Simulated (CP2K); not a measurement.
# Energy of CoP along an even scaling of the cell

System: CoP (Fm-3m, 2 atoms in the cell).
Method: Kohn-Sham DFT of a periodic cell, PBEsol, GTH-PBE with UZH-TZVP basis, spin-polarised (CP2K 2026.2).

The 6 runs differ only in the geometry, by an even scaling of the cell at fixed fractional positions. The structure was built on a prototype by a generator; it need not be a known phase.

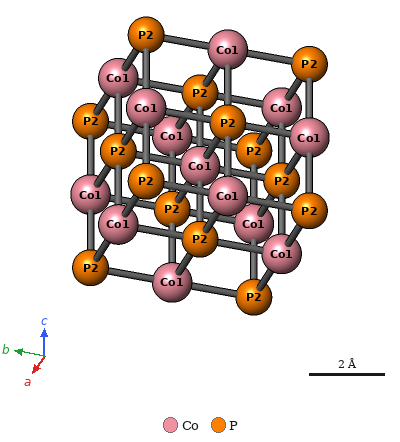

Figure 1. The structure of run 4 (ball-and-stick view of the cell 4 times as large as that of the calculation, set on its symmetry axes, seen at an oblique angle; atoms are numbered from 1 in the order of the input). An atom can appear more than once, as a periodic image.

## Input of run 4
```
&GLOBAL
  PROJECT cop_eos
  RUN_TYPE ENERGY_FORCE
  PRINT_LEVEL LOW
&END GLOBAL
&FORCE_EVAL
  METHOD QS
  STRESS_TENSOR ANALYTICAL
  &DFT
    BASIS_SET_FILE_NAME BASIS_MOLOPT_UZH
    POTENTIAL_FILE_NAME POTENTIAL_UZH
    UKS T
    MULTIPLICITY 3
    WFN_RESTART_FILE_NAME previous-RESTART.kp
    &MGRID
      CUTOFF 850
      REL_CUTOFF 60
      NGRIDS 5
    &END MGRID
    &QS
      METHOD GPW
      EPS_DEFAULT 1.0E-9
    &END QS
    &KPOINTS
      SCHEME MONKHORST-PACK 10 10 10
      GAMMA_CENTERED T
      SYMMETRY T
      SYMMETRY_BACKEND SPGLIB
    &END KPOINTS
    &SCF
      SCF_GUESS RESTART
      EPS_SCF 1.0E-6
      MAX_SCF 150
      ADDED_MOS 13 15
      CHOLESKY OFF
      EPS_EIGVAL 1.0E-7
      &DIAGONALIZATION ON
        ALGORITHM STANDARD
      &END DIAGONALIZATION
      &MIXING ON
        METHOD PULAY_MIXING
        ALPHA 0.4
        BETA 1.5
        NBUFFER 6
      &END MIXING
      &SMEAR ON
        METHOD FERMI_DIRAC
        ELECTRONIC_TEMPERATURE [K] 1160.452
      &END SMEAR
    &END SCF
    &XC
      &XC_FUNCTIONAL
        &PBE
          PARAMETRIZATION PBESOL
        &END PBE
      &END XC_FUNCTIONAL
    &END XC
    &PRINT
      &KPOINTS ON
      &END KPOINTS
      &MULLIKEN ON
      &END MULLIKEN
      &MO ON
        ENERGIES T
        OCCUPATION_NUMBERS T
        &EACH
          QS_SCF 0
        &END EACH
        ADD_LAST NUMERIC
      &END MO
    &END PRINT
  &END DFT
  &SUBSYS
    &CELL
      A 3.2895932452 0.0000000000 0.0000000000
      B 1.6447966226 2.8488713185 0.0000000000
      C 1.6447966226 0.9496237728 2.6859416374
      PERIODIC XYZ
    &END CELL
    &COORD
      SCALED
      Co  0.5000000000 0.5000000000 0.5000000000
      P   0.0000000000 0.0000000000 0.0000000000
    &END COORD
    &KIND Co
      BASIS_SET TZVP-MOLOPT-PBE-GTH-q17
      POTENTIAL GTH-PBE-q17
      MAGNETIZATION 2.0
    &END KIND
    &KIND P
      BASIS_SET TZVP-MOLOPT-PBE-GTH-q5
      POTENTIAL GTH-PBE-q5
    &END KIND
    &PRINT
      &ATOMIC_COORDINATES ON
      &END ATOMIC_COORDINATES
      &CELL ON
      &END CELL
    &END PRINT
  &END SUBSYS
  &PRINT
    &FORCES ON
    &END FORCES
    &STRESS_TENSOR ON
    &END STRESS_TENSOR
  &END PRINT
&END FORCE_EVAL
```

Command:
```bash
OMP_NUM_THREADS=1 cp2k.psmp -i cop_eos.inp -o cop_eos.out
```

Lattice vectors (Å) and fractional positions of run 4:
```
   3.289593    0.000000    0.000000
   1.644797    2.848871    0.000000
   1.644797    0.949624    2.685942
Co  0.500000  0.500000  0.500000
P   0.000000  0.000000  0.000000
```

Run 3 differs from it as follows:
```diff
-      A 3.2895932452 0.0000000000 0.0000000000
-      B 1.6447966226 2.8488713185 0.0000000000
-      C 1.6447966226 0.9496237728 2.6859416374
+      A 3.2460173429 0.0000000000 0.0000000000
+      B 1.6230086714 2.8111334801 0.0000000000
+      C 1.6230086714 0.9370444933 2.6503620621
```

## Results, with one run withheld

```tsv
run	volume per atom (Å³)	free energy per atom, from the lowest run given (meV)	pressure (GPa)
1	11.599	5.97	6.12
2	11.845	0.00	1.72
3	12.092	?	?
4	12.586	17.74	−8.79
5	12.833	33.45	−11.55
6	13.079	53.17	−14.01
```

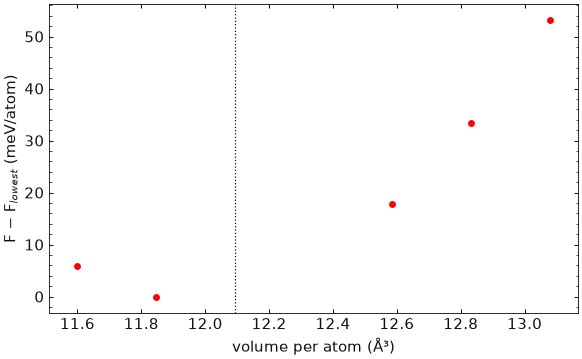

Figure 2. Free energy per atom of the runs given; the dotted line marks run 3.

What should run 3 give?

A cubic polynomial in V^(−2/3) (the Birch–Murnaghan form), fitted to the 5 runs given, misses them by at most 0.02 meV per atom. With x = V^(−2/3) − 0.18700 Å⁻², it reads F = 7.5196 − 3740.1 x + 4.2979e+05 x² + 6.5548e+05 x³ (meV per atom). At run 3 it gives 0.41 meV per atom, and the run itself gives 0.42. The slope of the fit gives a pressure −dF/dV of −2.19 GPa there, and the run prints −2.20 GPa. The fit has its minimum at 11.951 Å³ per atom, where V d²F/dV² gives 191 GPa: the bulk modulus at this level, since symmetry fixes the shape and the positions.

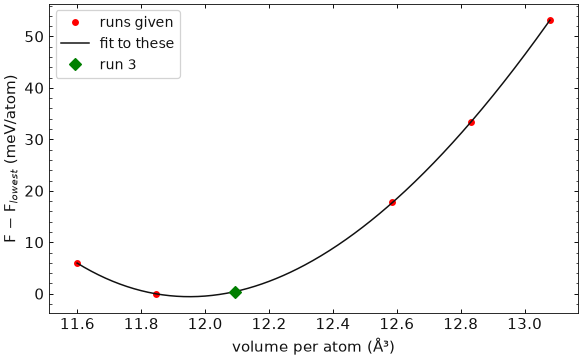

Figure 3. The fit and the withheld run.

## Some lines of the output (run 3)
```
[...]
 CELL| Volume [angstrom^3]:                                            24.184522
 CELL_REF| Volume [angstrom^3]:                                        24.184522
                        Smear method:                                FERMI_DIRAC
  Step     Update method      Time    Convergence         Total energy    Change
  Fermi energy:                                                 0.43433638638203
  Total energy:                                              -151.76816485467361
  Total energy (extrapolated to T->0):                       -151.76700755984621
 MO| E(Fermi):            0.434336 a.u.         11.818894 eV
```

Cost: 6 timed runs behind this (PBEsol single point; inputs of 2 atoms) took 59 to 78 s of wall time each (median 71 s), on one thread of Arm Neoverse V2. The hosts were shared with other jobs, which can slow a run.
